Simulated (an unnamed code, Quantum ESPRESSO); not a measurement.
# Gate doping of Sc2CCl2 MXene, 1 layer, part 3 of 7

How rigid are the bands of Sc2CCl2 MXene, 1 layer under field-effect doping?

Quantum ESPRESSO 7.5; plane-wave DFT, PBE, GBRV ultrasoft pseudopotentials; geometry by the unnamed code with PAW datasets.

So far. Step 3 (Ground state: neutral sheet, no gate): The run needed 24 iterations to bring the estimated error under 1e-07 Ry.

## Step 6: Band structure: neutral sheet, no gate

A bands run reads the converged density and follows the path given under K_POINTS.

g0.bands.in

```
&control
  prefix = 'g0.bands'
  outdir = './out'
  pseudo_dir = './pseudo'
  calculation = 'bands'
  tefield = .true.
  dipfield = .true.
/
&system
  ibrav = 0
  nat = 5
  ntyp = 3
  ecutwfc = 40
  ecutrho = 200
  occupations = 'smearing'
  smearing = 'fd'
  degauss = 0.004
  edir = 3
  emaxpos = 0.194928
  eopreg = 0.01
  eamp = 0.0
  nbnd = 26
/
&electrons
  conv_thr = 1e-07
  mixing_beta = 0.4
  electron_maxstep = 120
  mixing_mode = 'local-TF'
/
ATOMIC_SPECIES
  Cl  35.4500  cl_pbe_v1.4.uspp.F.UPF
  Sc  44.9559  sc_pbe_v1.uspp.F.UPF
  C   12.0110  c_pbe_v1.2.uspp.F.UPF
CELL_PARAMETERS angstrom
  3.44330453668881 0.00000000000000 0.00000000000000
  -1.72165226834440 2.98198920173872 -0.00000000000000
  0.00000000000000 -0.00000000000000 28.02912625740000
ATOMIC_POSITIONS crystal
  Cl  0.333333333333 0.666666666667 0.396454155188
  Sc  0.666666666667 0.333333333333 0.456107109714
  C   -0.000000000000 -0.000000000000 0.499999990025
  Sc  0.333333333333 0.666666666667 0.543892841122
  Cl  0.666666666667 0.333333333333 0.603545903951
K_POINTS crystal_b
4
  0.0000000000 0.0000000000 0.0000000000 14
  0.5000000000 0.0000000000 0.0000000000 14
  0.3333333333 0.3333333333 0.0000000000 14
  0.0000000000 0.0000000000 0.0000000000 1
```

Command:

```bash
$ cp -r out/g0.save out/g0.bands.save
$ cp out/g0.xml out/g0.bands.xml
$ OMP_NUM_THREADS=1 mpirun -n 4 pw.x -nk 4 -in g0.bands.in > g0.bands.out
```

Log:

```text
[banner, memory and clock lines left out]
Program PWSCF v.7.5 starts

          URL

     Presently no symmetry can be used with electric field

     Atomic positions and unit cell read from directory:
     ./out/g0.bands.save/

     G-vector sticks info

     bravais-lattice index     =            0
     lattice parameter (alat)  =       6.5069  a.u.
     unit-cell volume          =    1942.1719 (a.u.)^3
     number of atoms/cell      =            5
     number of atomic types    =            3
     number of electrons       =        40.00
     number of Kohn-Sham states=           26
     kinetic-energy cutoff     =      40.0000  Ry
     charge density cutoff     =     200.0000  Ry
     Exchange-correlation= SLA  PW   PBE  PBE
                           (   1   4   3   4   0   0   0)

     celldm(1)=   6.506903  celldm(2)=   0.000000  celldm(3)=   0.000000
     celldm(4)=   0.000000  celldm(5)=   0.000000  celldm(6)=   0.000000

     crystal axes: (cart. coord. in units of alat)
               a(1) = (   1.000000   0.000000   0.000000 )
               a(2) = (  -0.500000   0.866025  -0.000000 )
               a(3) = (   0.000000  -0.000000   8.140182 )

     reciprocal axes: (cart. coord. in units 2 pi/alat)
               b(1) = (  1.000000  0.577350  0.000000 )
               b(2) = ( -0.000000  1.154701  0.000000 )
               b(3) = ( -0.000000  0.000000  0.122847 )

     PseudoPot. # 1 for Cl read from file:
     ./pseudo/cl_pbe_v1.4.uspp.F.UPF
     Pseudo is Ultrasoft + core correction, Zval =  7.0
     Generated by new atomic code, or converted to UPF format
     Using radial grid of  909 points,  6 beta functions with:
                l(1) =   0
                l(2) =   0
                l(3) =   1
                l(4) =   1
                l(5) =   2
                l(6) =   2
     Q(r) pseudized with  8 coefficients,  rinner =    1.300   1.300   1.300
                                                       1.300   1.300

     PseudoPot. # 2 for Sc read from file:
     ./pseudo/sc_pbe_v1.uspp.F.UPF
     Pseudo is Ultrasoft + core correction, Zval = 11.0
     Generated by new atomic code, or converted to UPF format
     Using radial grid of  849 points,  6 beta functions with:
                l(1) =   0
                l(2) =   0
                l(3) =   1
                l(4) =   1
                l(5) =   2
                l(6) =   2
     Q(r) pseudized with  6 coefficients,  rinner =    1.200   1.200   1.200
                                                       1.200   1.200

     PseudoPot. # 3 for C  read from file:
     ./pseudo/c_pbe_v1.2.uspp.F.UPF
     Pseudo is Ultrasoft + core correction, Zval =  4.0
     Generated by new atomic code, or converted to UPF format
     Using radial grid of  721 points,  4 beta functions with:
                l(1) =   0
                l(2) =   0
                l(3) =   1
                l(4) =   1
     Q(r) pseudized with  8 coefficients,  rinner =    1.100   1.100   1.100

     atomic species   valence    mass     pseudopotential
     Cl                7.00    35.45000     Cl( 1.00)
     Sc               11.00    44.95590     Sc( 1.00)
     C                 4.00    12.01100     C ( 1.00)

     No symmetry found

   Cartesian axes

     site n.     atom                  positions (alat units)
         1        Cl     tau(   1) = (  -0.0000000   0.5773503   3.2272091  )
         2        Sc     tau(   2) = (   0.5000000   0.2886751   3.7127950  )
         3        C      tau(   3) = (   0.0000000  -0.0000000   4.0700910  )
         4        Sc     tau(   4) = (  -0.0000000   0.5773503   4.4273868  )
         5        Cl     tau(   5) = (   0.5000000   0.2886751   4.9129736  )

     number of k points=    43  Fermi-Dirac smearing, width (Ry)=  0.0040
                       cart. coord. in units 2pi/alat
        k(    1) = (   0.0000000   0.0000000   0.0000000), wk =   0.0465116
        k(    2) = (   0.0357143   0.0206197   0.0000000), wk =   0.0465116
        k(    3) = (   0.0714286   0.0412393   0.0000000), wk =   0.0465116
        k(    4) = (   0.1071429   0.0618590   0.0000000), wk =   0.0465116
        k(    5) = (   0.1428571   0.0824786   0.0000000), wk =   0.0465116
        k(    6) = (   0.1785714   0.1030983   0.0000000), wk =   0.0465116
        k(    7) = (   0.2142857   0.1237179   0.0000000), wk =   0.0465116
        k(    8) = (   0.2500000   0.1443376   0.0000000), wk =   0.0465116
        k(    9) = (   0.2857143   0.1649572   0.0000000), wk =   0.0465116
        k(   10) = (   0.3214286   0.1855769   0.0000000), wk =   0.0465116
        k(   11) = (   0.3571429   0.2061965   0.0000000), wk =   0.0465116
        k(   12) = (   0.3928571   0.2268162   0.0000000), wk =   0.0465116
        k(   13) = (   0.4285714   0.2474358   0.0000000), wk =   0.0465116
        k(   14) = (   0.4642857   0.2680555   0.0000000), wk =   0.0465116
        k(   15) = (   0.5000000   0.2886751   0.0000000), wk =   0.0465116
        k(   16) = (   0.4880952   0.3092948   0.0000000), wk =   0.0465116
        k(   17) = (   0.4761905   0.3299144   0.0000000), wk =   0.0465116
        k(   18) = (   0.4642857   0.3505341   0.0000000), wk =   0.0465116
        k(   19) = (   0.4523810   0.3711537   0.0000000), wk =   0.0465116
        k(   20) = (   0.4404762   0.3917734   0.0000000), wk =   0.0465116
        k(   21) = (   0.4285714   0.4123930   0.0000000), wk =   0.0465116
        k(   22) = (   0.4166667   0.4330127   0.0000000), wk =   0.0465116
        k(   23) = (   0.4047619   0.4536324   0.0000000), wk =   0.0465116
        k(   24) = (   0.3928571   0.4742520   0.0000000), wk =   0.0465116
        k(   25) = (   0.3809524   0.4948717   0.0000000), wk =   0.0465116
        k(   26) = (   0.3690476   0.5154913   0.0000000), wk =   0.0465116
        k(   27) = (   0.3571429   0.5361110   0.0000000), wk =   0.0465116
        k(   28) = (   0.3452381   0.5567306   0.0000000), wk =   0.0465116
        k(   29) = (   0.3333333   0.5773503   0.0000000), wk =   0.0465116
        k(   30) = (   0.3095238   0.5361110   0.0000000), wk =   0.0465116
        k(   31) = (   0.2857143   0.4948717   0.0000000), wk =   0.0465116
        k(   32) = (   0.2619048   0.4536324   0.0000000), wk =   0.0465116
        k(   33) = (   0.2380952   0.4123930   0.0000000), wk =   0.0465116
        k(   34) = (   0.2142857   0.3711537   0.0000000), wk =   0.0465116
        k(   35) = (   0.1904762   0.3299144   0.0000000), wk =   0.0465116
        k(   36) = (   0.1666667   0.2886751   0.0000000), wk =   0.0465116
        k(   37) = (   0.1428571   0.2474358   0.0000000), wk =   0.0465116
[...]
k = 0.4643 0.3505 0.0000 (  8252 PWs)   bands (ev):

   -50.1704 -50.1562 -29.0056 -28.9620 -28.8208 -28.8072 -28.7435 -28.7306
   -16.6726 -16.6699  -9.6274  -6.6876  -6.5008  -5.4063  -5.2568  -4.7165
    -4.6953  -3.5560  -2.4194  -2.2422  -0.6579   2.1025   2.2787   2.5364
     2.8630   2.8703

          k = 0.4524 0.3712 0.0000 (  8248 PWs)   bands (ev):

   -50.1699 -50.1563 -29.0023 -28.9600 -28.8282 -28.8060 -28.7424 -28.7350
   -16.6674 -16.6649  -9.6189  -6.6553  -6.4807  -5.3924  -5.2549  -4.7851
    -4.7801  -3.5439  -2.4103  -2.3477  -0.5150   2.1318   2.1997   2.4764
     2.8647   2.8793

          k = 0.4405 0.3918 0.0000 (  8244 PWs)   bands (ev):

   -50.1693 -50.1564 -28.9983 -28.9574 -28.8370 -28.8046 -28.7414 -28.7403
   -16.6612 -16.6588  -9.6086  -6.6145  -6.4547  -5.3756  -5.2528  -4.8812
    -4.8695  -3.5298  -2.4584  -2.3995  -0.3554   2.1140   2.1605   2.4105
     2.8571   2.8640

          k = 0.4286 0.4124 0.0000 (  8266 PWs)   bands (ev):

   -50.1686 -50.1566 -28.9934 -28.9545 -28.8469 -28.8032 -28.7460 -28.7409
   -16.6541 -16.6518  -9.5968  -6.5655  -6.4229  -5.3568  -5.2509  -4.9936
    -4.9671  -3.5136  -2.5690  -2.3874  -0.1842   2.0244   2.1841   2.3411
     2.8330   2.8410

          k = 0.4167 0.4330 0.0000 (  8262 PWs)   bands (ev):

   -50.1677 -50.1568 -28.9877 -28.9512 -28.8575 -28.8021 -28.7517 -28.7408
   -16.6464 -16.6442  -9.5840  -6.5088  -6.3851  -5.3377  -5.2521  -5.1126
    -5.0723  -3.4951  -2.6765  -2.3745  -0.0044   1.9329   2.1894   2.2818
     2.7949   2.8181

          k = 0.4048 0.4536 0.0000 (  8292 PWs)   bands (ev):

   -50.1668 -50.1571 -28.9813 -28.9478 -28.8686 -28.8017 -28.7568 -28.7413
   -16.6384 -16.6364  -9.5707  -6.4451  -6.3415  -5.3251  -5.2713  -5.2285
    -5.1668  -3.4738  -2.7793  -2.3613   0.1820   1.8405   2.1368   2.2735
     2.7542   2.7904

          k = 0.3929 0.4743 0.0000 (  8292 PWs)   bands (ev):

   -50.1659 -50.1574 -28.9743 -28.9445 -28.8800 -28.8022 -28.7604 -28.7423
   -16.6306 -16.6287  -9.5576  -6.3752  -6.2921  -5.3823  -5.3520  -5.2754
    -5.2040  -3.4490  -2.8764  -2.3483   0.3734   1.7483   2.0480   2.2974
     2.7131   2.7593

          k = 0.3810 0.4949 0.0000 (  8288 PWs)   bands (ev):

   -50.1649 -50.1579 -28.9668 -28.9413 -28.8913 -28.8040 -28.7622 -28.7438
   -16.6234 -16.6215  -9.5453  -6.3001  -6.2372  -5.4977  -5.4666  -5.2624
    -5.2080  -3.4200  -2.9671  -2.3363   0.5685   1.6574   1.9468   2.3324
     2.6731   2.7260

          k = 0.3690 0.5155 0.0000 (  8266 PWs)   bands (ev):

   -50.1638 -50.1584 -28.9588 -28.9386 -28.9025 -28.8067 -28.7620 -28.7459
   -16.6170 -16.6152  -9.5345  -6.2210  -6.1776  -5.6125  -5.5842  -5.2458
    -5.2066  -3.3862  -3.0510  -2.3257   0.7647   1.5700   1.8381   2.3760
     2.6352   2.6909

          k = 0.3571 0.5361 0.0000 (  8276 PWs)   bands (ev):

   -50.1628 -50.1591 -28.9504 -28.9366 -28.9132 -28.8094 -28.7604 -28.7484
   -16.6120 -16.6103  -9.5258  -6.1409  -6.1151  -5.7177  -5.6949  -5.2308
    -5.2052  -3.3472  -3.1272  -2.3173   0.9567   1.4910   1.7242   2.4274
     2.6004   2.6539

          k = 0.3452 0.5567 0.0000 (  8262 PWs)   bands (ev):

   -50.1618 -50.1598 -28.9419 -28.9355 -28.9231 -28.8114 -28.7578 -28.7513
   -16.6087 -16.6070  -9.5201  -6.0680  -6.0561  -5.8031  -5.7885  -5.2187
    -5.2059  -3.3027  -3.1947  -2.3119   1.1249   1.4394   1.6068   2.4844
     2.5713   2.6148

          k = 0.3333 0.5774 0.0000 (  8232 PWs)   bands (ev):

   -50.1610 -50.1605 -28.9352 -28.9351 -28.9302 -28.8121 -28.7546 -28.7545
   -16.6076 -16.6058  -9.5180  -6.0322  -6.0256  -5.8379  -5.8363  -5.2110
    -5.2095  -3.2527  -3.2526  -2.3099   1.1956   1.4876   1.4876   2.5209
     2.5730   2.5731

          k = 0.3095 0.5361 0.0000 (  8262 PWs)   bands (ev):

   -50.1630 -50.1589 -28.9482 -28.9368 -28.9147 -28.8090 -28.7619 -28.7473
   -16.6129 -16.6111  -9.5276  -6.1137  -6.1080  -5.7329  -5.7069  -5.2334
    -5.2057  -3.3355  -3.1371  -2.3185   1.0981   1.2496   1.8222   2.4815
     2.4878   2.7072

          k = 0.2857 0.4949 0.0000 (  8290 PWs)   bands (ev):

   -50.1658 -50.1575 -28.9584 -28.9391 -28.8977 -28.8004 -28.7693 -28.7398
   -16.6301 -16.6283  -9.5593  -6.1942  -6.1843  -5.5494  -5.5156  -5.2776
    -5.2176  -3.3701  -3.0049  -2.3449   0.9746   1.0205   2.1597   2.3820
     2.4631   2.8440

          k = 0.2619 0.4536 0.0000 (  8301 PWs)   bands (ev):

   -50.1692 -50.1564 -28.9634 -28.9393 -28.8824 -28.7883 -28.7754 -28.7329
   -16.6604 -16.6586  -9.6151  -6.2181  -6.1908  -5.3734  -5.3351  -5.3132
    -5.2310  -3.3569  -2.8626  -2.3858   0.8092   0.8720   2.2803   2.4147
     2.4560   2.9336

          k = 0.2381 0.4124 0.0000 (  8263 PWs)   bands (ev):

   -50.1731 -50.1559 -28.9638 -28.9352 -28.8697 -28.7785 -28.7743 -28.7269
   -16.7037 -16.7018  -9.6937  -6.1782  -6.1219  -5.4194  -5.3260  -5.1272
    -5.0972  -3.3020  -2.7179  -2.4332   0.6238   0.7958   2.1859   2.4599
     2.5414   2.9362

          k = 0.2143 0.3712 0.0000 (  8285 PWs)   bands (ev):

   -50.1775 -50.1558 -28.9615 -28.9259 -28.8593 -28.7773 -28.7600 -28.7221
   -16.7589 -16.7563  -9.7908  -6.0745  -5.9856  -5.4799  -5.3996  -4.9208
    -4.9128  -3.2136  -2.5814  -2.4740   0.4731   0.7454   2.1050   2.4620
     2.5311   2.8451

          k = 0.1905 0.3299 0.0000 (  8307 PWs)   bands (ev):

   -50.1823 -50.1563 -28.9597 -28.9113 -28.8484 -28.7718 -28.7462 -28.7186
   -16.8239 -16.8194  -9.9006  -5.9106  -5.8071  -5.5062  -5.4995  -4.7401
    -4.7266  -3.0980  -2.5287  -2.4296   0.3658   0.7174   2.0412   2.4035
     2.4428   2.6997

          k = 0.1667 0.2887 0.0000 (  8335 PWs)   bands (ev):

   -50.1871 -50.1571 -28.9611 -28.8919 -28.8336 -28.7637 -28.7335 -28.7165
   -16.8950 -16.8878 -10.0167  -5.6935  -5.6753  -5.6197  -5.4162  -4.5872
    -4.5545  -2.9588  -2.5459  -2.3134   0.3090   0.7072   1.9826   2.2093
     2.3692   2.5600

          k = 0.1429 0.2474 0.0000 (  8325 PWs)   bands (ev):

   -50.1920 -50.1582 -28.9664 -28.8690 -28.8140 -28.7544 -28.7227 -28.7153
   -16.9684 -16.9575 -10.1329  -5.7529  -5.6357  -5.4327  -5.1811  -4.4597
    -4.4100  -2.7979  -2.5571  -2.2028   0.3048   0.7114   1.8468   2.0805
     2.2355   2.4084

          k = 0.1190 0.2062 0.0000 (  8353 PWs)   bands (ev):

   -50.1966 -50.1595 -28.9743 -28.8440 -28.7917 -28.7447 -28.7171 -28.7121
   -17.0398 -17.0248 -10.2434  -5.8892  -5.6036  -5.1415  -4.9115  -4.3608
    -4.2938  -2.6165  -2.5651  -2.0989   0.3480   0.7272   1.6205   2.0586
     2.1034   2.2850

          k = 0.0952 0.1650 0.0000 (  8341 PWs)   bands (ev):

   -50.2007 -50.1608 -28.9831 -28.8186 -28.7705 -28.7343 -28.7179 -28.7058
   -17.1050 -17.0857 -10.3428  -6.0182  -5.5600  -4.8370  -4.6596  -4.2905
    -4.2020  -2.5771  -2.4163  -2.0006   0.4253   0.7504   1.3936   2.0117
     2.0625   2.1952

          k = 0.0714 0.1237 0.0000 (  8349 PWs)   bands (ev):

   -50.2041 -50.1620 -28.9913 -28.7944 -28.7544 -28.7222 -28.7204 -28.7012
   -17.1602 -17.1368 -10.4260  -6.1301  -5.5095  -4.5418  -4.4556  -4.2450
    -4.1299  -2.5980  -2.2038  -1.9117   0.5177   0.7696   1.1977   1.9751
     2.0702   2.1417

          k = 0.0476 0.0825 0.0000 (  8387 PWs)   bands (ev):

   -50.2067 -50.1629 -28.9978 -28.7729 -28.7450 -28.7246 -28.7097 -28.6985
   -17.2020 -17.1755 -10.4887  -6.2163  -5.4621  -4.3141  -4.2885  -4.2155
    -4.0762  -2.6273  -1.9984  -1.8404   0.6059   0.7628   1.0589   1.9901
     2.0737   2.1239

          k = 0.0238 0.0412 0.0000 (  8397 PWs)   bands (ev):

   -50.2083 -50.1635 -29.0019 -28.7551 -28.7403 -28.7311 -28.7004 -28.6974
   -17.2282 -17.1995 -10.5278  -6.2706  -5.4283  -4.2332  -4.2114  -4.0991
    -4.0439  -2.6562  -1.8404  -1.7950   0.6717   0.7221   0.9959   2.0318
     2.0637   2.1381

          k = 0.0000 0.0000 0.0000 (  8447 PWs)   bands (ev):

   -50.2088 -50.1637 -29.0034 -28.7434 -28.7389 -28.7388 -28.6971 -28.6971
   -17.2371 -17.2077 -10.5410  -6.2892  -5.4161  -4.2067  -4.2067  -4.0337
    -4.0337  -2.6690  -1.7795  -1.7795   0.6968   0.6968   0.9820   2.0574
     2.0574   2.1489

     XML data file, pseudopotentials, collected wavefunctions

[key lines of the parts left out:]
Dipole field          0.0000 Ry au,
```

Numbers from this step:

| Quantity | Value |
| --- | --- |
| conduction bottom, on the run's zero | -0.8847 eV |
| gap by band count | 0.8948 eV |

Band numbers count within the set of bands kept for display. The electronic bands at the labelled points (eV, zero at the highest filled level of the SCF mesh; v1 is the highest filled band, c1 the lowest empty one):

```csv
point,v4,v3,v2,v1,c1,c2,c3,c4
Γ,-2.25,-0.89,0.00,0.00,2.48,2.48,2.76,3.84
M,-2.80,-1.79,-0.65,-0.28,0.90,3.83,4.19,4.42
K,-3.43,-1.47,-1.47,-0.53,2.98,3.27,3.27,4.30
Γ,-2.25,-0.89,0.00,0.00,2.48,2.48,2.76,3.84
```

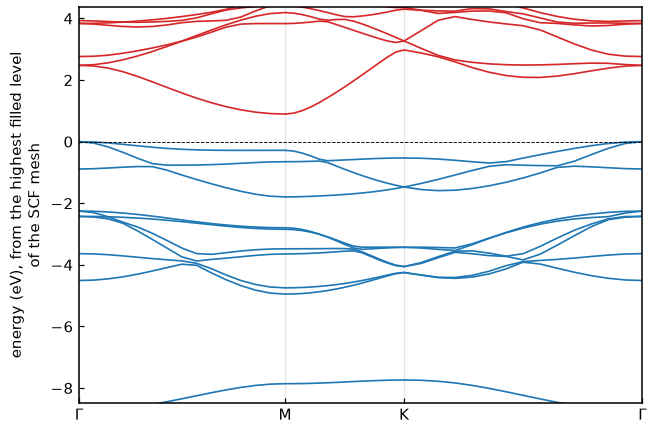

Electronic bands along the path; lines of filled and empty bands in two colours.

Along this path the valence top lies at Γ and the conduction bottom at M.

(Part 3 of 7 ends here.)

[Logs are printed without paths, hosts, clocks, repeated set-up lines and the standing remarks that a program may print on its own settings, such as how far it seeks lower states.]

[Hosts, paths, dates, database ids (printed as entryN), source tags and the programs' standing remarks are cut or masked in the printed files.]

[Maps of the electrostatic potential energy from the unnamed code leave out the sawtooth potential of an applied field or a dipole correction, so their vacuum need not be flat; planar profiles and work functions include it.]
